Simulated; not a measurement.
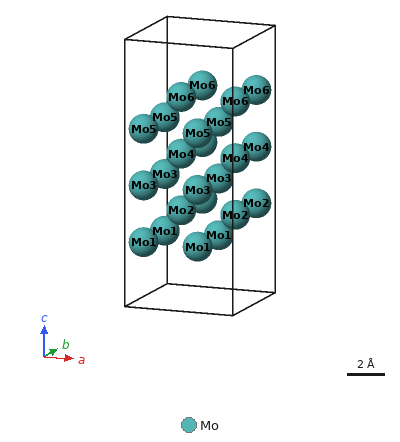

*The input geometry (spheres-only view of the 2 × 2 repeat of the cell, with the vacuum cut short, seen slightly off an axis; atoms are numbered from 1 in the order of the input).*

Single-point calculation of Mo

The run: single-point calculation of Mo (slab, 6 atoms in the cell). Method and program: DFT, PBE, plane waves, PAW, Ueff = 30 eV on Mo f.

The input
```yaml
crystal:
  lattice:
    - [3.1607300469, 0.0, 0.0]
    - [0.0, 3.1607300469, 0.0]
    - [0.0, 0.0, 23.9018]
  atoms:
    - { symbol: Mo, position: [0.25, 0.25, 0.3347023003] }
    - { symbol: Mo, position: [0.75, 0.75, 0.4008213802] }
    - { symbol: Mo, position: [0.25, 0.25, 0.4669404601] }
    - { symbol: Mo, position: [0.75, 0.75, 0.5330595399] }
    - { symbol: Mo, position: [0.25, 0.25, 0.5991786198] }
    - { symbol: Mo, position: [0.75, 0.75, 0.6652976997] }
kpoints:
  mp_grid: { grid: [12, 12, 1] }
scf:
  occupations: { method: fermi_dirac, width: 0.08 }
  max_iter: 80
hamiltonian:
  xc: pbe
  pseudopotentials: { kind: paw }
  hubbard: { sites: [{ species: Mo, l: f, u_eff: 30.0 }] }
output:
  forces: true
  stress: true
  eigenvalues: true
  populations: true
efield:
  axis: 3
  amplitude: 0
  dipole_correction: true
```

Hardware: 2 threads of Intel Xeon (Sapphire Rapids), 64 GiB of memory available, shared host.

Launched with:
```bash
dft run input.yaml --threads 2 --pin off --max-ram 4096MiB --backend cpu --events-out ev --progress --plain --runs-dir out
```

Output
```
Error: inconsistent input (hamiltonian.hubbard.sites[].l, hamiltonian.hubbard.sites[].shell): the file of Mo doesn't list 4f, and it can't be added: PBE doesn't bind the shell 4f of the free atom, whose level lies at +1.05 eV. Type an atom or ion with it (hamiltonian.pseudopotentials.projection_atoms), take another file or name another shell
```

Outcome

| quantity | value |
| --- | --- |
| outcome | refused by the program |

The input was spoiled on purpose: a U on a shell that isn't there (`hamiltonian.hubbard`). The program refused the input: “inconsistent input (hamiltonian.hubbard.sites[].l, hamiltonian.hubbard.sites[].shell): the file of Mo doesn't list 4f, and it can't be added: PBE doesn't bind the shell 4f of the free atom, whose level lies at +1.05 eV …”

Timing: the run behind this (6 atoms in its input) lasted 0.12 s of wall time on 2 threads of Intel Xeon Platinum 8488C (Sapphire Rapids). The machine was shared with other jobs. The program was a development build.
